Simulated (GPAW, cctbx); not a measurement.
## Bonding in TaTe3 as X-rays see it

Aim: compute the bonding part of the density of TaTe3, find which reflections carry it, and see how it biases an ordinary refinement.

The cell comes from substitution in a known structure type and wasn't matched to any measured phase. All numbers below are calculated.

**1. Relax the structure**

The density hangs on the geometry, so cell and atoms are relaxed first, with the symmetry held. The cutoff is set higher than for the density because stress converges slowly with plane waves.

Settings: GPAW 26.7.0, PBE, 570 eV, 4×4×4 k-points, Fermi–Dirac width 0.1 eV, BFGS to 0.03 eV/Å.

```text
cell
1.0
     5.056000000    0.000000000    0.000000000
     0.000000000    5.056000000    0.000000000
     0.000000000    0.000000000    5.056000000
Ta Te
1 3
Direct
0.000000000 0.000000000 0.000000000
0.500000000 0.500000000 0.000000000
0.500000000 0.000000000 0.500000000
0.000000000 0.500000000 0.500000000
```

```console
$ OMP_NUM_THREADS=1 mpirun -n 4 gpaw python run.py > gpaw.log
```

```text
BFGS:    0      -14.823601        2.144965
BFGS:    1      -15.014822        2.020471
BFGS:    2      -15.759561        1.248885
BFGS:    3      -16.088541        0.163028
BFGS:    4      -16.092911        0.029110
cell  4.6287 4.6287 4.6287  90.00 90.00 90.00
volume 99.172 A^3, largest force 0.000 eV/A, largest stress 0.19 GPa
```

The cell moved far, while the k-mesh and basis were chosen for the start, so the final shape may be somewhat biased.

After 4 steps the volume has changed by -23.3 % and the energy by -1.269 eV; the largest stress left is 0.19 GPa. It took 40 s on 4 cores of Intel(R) Xeon(R) Platinum 8375C CPU @ 2.90GHz (Ice Lake) (shared host), peak memory 0.79 GiB.

Relaxed structure: Pm-3m (no. 221), a = 4.6287 Å, b = 4.6287 Å, c = 4.6287 Å, α = 90.00°, β = 90.00°, γ = 90.00°.

```
atom  mult.    x    y  z
 Ta1      1    0    0  0
 Te1      3  1/2  1/2  0
```

**2. The all-electron density**

X-rays see the whole electron density, so the PAW density is rebuilt with its core regions. Subtracting spherical free atoms from the same code cancels the cores and leaves the deformation density Δρ, the part due to bonding.

Settings: PBE, 450 eV, 5×5×5 k-points, Fermi–Dirac width 0.1 eV; primitive cell of 4 atoms.

```console
$ OMP_NUM_THREADS=1 mpirun -n 4 gpaw python run.py > gpaw.log
```

```text
|iter:   1|       0s |  -16.033769 | +0.03 |       |
|iter:   2|       0s |  -16.049185 | -1.65 | -1.40 |
|iter:   3|       1s |  -15.988831 | -2.01 | -1.43 |
...
|iter:   7|       3s |  -15.971533c| -4.93 | -3.01 |
|iter:   8|       3s |  -15.971534c| -6.31 | -3.76 |
|iter:   9|       4s |  -15.971532c| -7.77c| -4.44c|
```

```text
grid (48, 48, 48)  electrons 229.000  moved by bonding 0.475 e
deformation density beyond 0.5 A of the nuclei: max 0.032, min -0.039 e/A^3
atom        x       y       z   Voronoi charge  moment
Ta1    0.0000  0.0000  0.0000      0.029       0.00
Te2    0.5000  0.5000  0.0000     -0.010       0.00
Te3    0.5000  0.0000  0.5000     -0.010       0.00
Te4    0.0000  0.5000  0.5000     -0.010       0.00
mean inner potential of superposed free atoms 21.971 V
total magnetic moment 0.000 muB
```

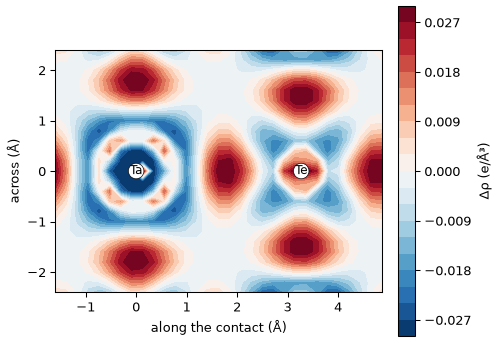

Deformation density in a plane through the shortest contact of the Ta atom at the origin; red gains electrons, blue loses them.

Hardly any net charge crosses the Voronoi midplanes, which need not mean no transfer: free-atom tails already reach into the neighbours' cells. Along the shortest contact from the Ta atom at the map's origin, Ta–Te at 3.27 Å, Δρ is +0.03 e/Å³ at the midpoint and highest, +0.03, 1.83 Å from Ta (points within 0.5 Å of a nucleus left out): little piles up between the atoms. At the midpoints of other shortest contacts it is +0.01 (Te–Te, 3.27 Å) e/Å³. Point values carry grid noise of about 0.01 e/Å³. The run needed 9 iterations, 11 s.

**3. From the density to structure factors**

The Fourier components of Δρ, added to those of the free atoms, give the static X-ray structure factors; the Mott–Bethe relation turns them into the Fourier components V of the potential that fast electrons feel.

```text
static structure factors of the conventional cell: F in electrons, V (Mott-Bethe) in volts
   h  k  l      d  |F| table  |F| free   |F| DFT   change   |V| free  |V| DFT  change %
   0  1  0  4.6287    20.576    20.531    20.585    0.054     0.465    0.411    -11.6
   0  1  1  3.2730    20.338    20.286    20.211   -0.075     0.353    0.391     10.6
   1  1  1  2.6724   189.841   189.878   189.721   -0.157    12.913   12.965      0.4
   0  2  0  2.3144   182.494   182.487   182.239   -0.248    11.515   11.576      0.5
   0  2  1  2.0700    19.612    19.480    19.411   -0.068     0.301    0.315      4.5
   1  2  1  1.8897    19.308    19.170    19.207    0.037     0.302    0.296     -2.0
   0  2  2  1.6365   161.875   161.759   161.792    0.033     8.323    8.319     -0.0
   1  2  2  1.5429    18.348    18.246    18.285    0.039     0.303    0.299     -1.4
   0  3  0  1.5429    18.348    18.246    18.339    0.093     0.303    0.293     -3.4
   0  3  1  1.4637    18.041    17.955    17.961    0.006     0.301    0.301     -0.2
   1  3  1  1.3956   150.902   150.792   150.862    0.070     7.040    7.034     -0.1
   2  2  2  1.3362   147.736   147.637   147.768    0.132     6.714    6.703     -0.2
   0  3  2  1.2838    17.209    17.159    17.127   -0.032     0.293    0.295      0.8
   1  3  2  1.2371    16.963    16.918    16.884   -0.034     0.289    0.291      0.8
```

The largest X-ray change is -0.25 e on 020, 0.1 % of |F|. For electrons V goes as (Z − F)/g², so a change of F counts against Z − F, which is small at low angle and wherever the atoms' terms cancel: |V| of 010 moves by -11.6 % (0.47 to 0.41 V) against +0.3 % in |F|. The last three rows still change by up to 0.13 e; the table stops while the angles are still low. The tabulated Hartree–Fock atoms differ from the free DFT atoms by up to 0.14 e, so the choice of reference atom matters too.

**4. The functional ladder**

The same geometry is run with other functionals, to see whether the bonding signal is larger than the spread between approximations. Free atoms are LDA for LDA and PBE otherwise; meta-GGAs and hybrids keep PBE cores. Any other changed setting is in the row's label.

| run | ΔF 020 (e) | ΔF 111 (e) | ΔF 222 (e) | q(Te) (e) | moved (e) | time |
| --- | --- | --- | --- | --- | --- | --- |
| PBE | -0.248 | -0.157 | +0.132 | -0.010 | 0.475 | 11 s |
| LDA | -0.239 | -0.145 | +0.123 | -0.009 | 0.444 | 7.2 s |
| r2SCAN | -0.278 | -0.117 | +0.128 | -0.028 | 0.507 | 69 s |

At the base's settings ΔF(020) spans -0.278 to -0.239 e, a spread of 16 % of the PBE value; over the three listed reflections the spread is at most 25 %, so the sign holds and the size hangs on the functional. Times are from shared hosts.

**5. What a spherical-atom refinement makes of it**

Routine crystallography fits spherical atoms. To see the bias, intensities are simulated from tabulated atoms plus the DFT change ΔF, so that bonding alone can misfit (6450 reflections of the full sphere, merged to the counts below, to 0.4 Å, 1 % proportional noise plus counting noise, assumed isotropic U as listed, Δρ smeared by the mean U) and refined with cctbx over different ranges.

```
                    range  data      R1  GooF  U Ta1 (true 0.0049)  U Te1 (true 0.0056)  largest shift (Å)  Δρ max, min (e/Å³)
                 all data   206  0.0028  0.98               0.0049               0.0056             0.0000         0.27, -0.61
 low resolution, d > 0.84    33  0.0020  0.95               0.0050               0.0057             0.0000         0.07, -0.09
     high order, d < 0.75   162  0.0034  1.00               0.0049               0.0056             0.0000         0.20, -0.53
occupancies free, d > 0.7    50  0.0020  0.89               0.0049               0.0056             0.0000         0.09, -0.12
```

With all data GooF is 0.98, so at this noise the bonding hardly shows; the top residual peak, near noise level, lies 1.69 Å from Te and 1.70 Å from Ta. No U is off by more than 3 s.u. at low resolution. Symmetry fixes every coordinate, so the shifts are zero by construction. With Ta1 held at 1 and the scale free, the other occupancies refine to Te1 1.000(0.001), within three s.u. of full.

**6. Answer**

Bonding moves 0.47 e in the primitive cell of TaTe3 and changes the structure factors of the conventional cell in the table above by at most 0.25 e (020, 0.1 %), and among reflections above 2 % of the strongest by up to 0.5 % (030). The shortest bond, Ta–Te, has Δρ = +0.03 e/Å³ at its midpoint. At the base's settings ΔF(020) spans -0.278 to -0.239 e, a spread of 16 % of the PBE value; over the three listed reflections the spread is at most 25 %, so the sign holds and the size hangs on the functional. With all data GooF is 0.98, so at this noise the bonding hardly shows. Limits: static density, frozen cores, no spin–orbit coupling.

[Outputs are excerpts: Python notices, other lines and further rows are left out; steps that failed or that the build refused (PBEsol, TPSS) are not shown.]

[Logs are printed without paths, hosts, clocks, repeated set-up lines and the standing remarks that a program may print on its own settings, such as how far it seeks lower states.]
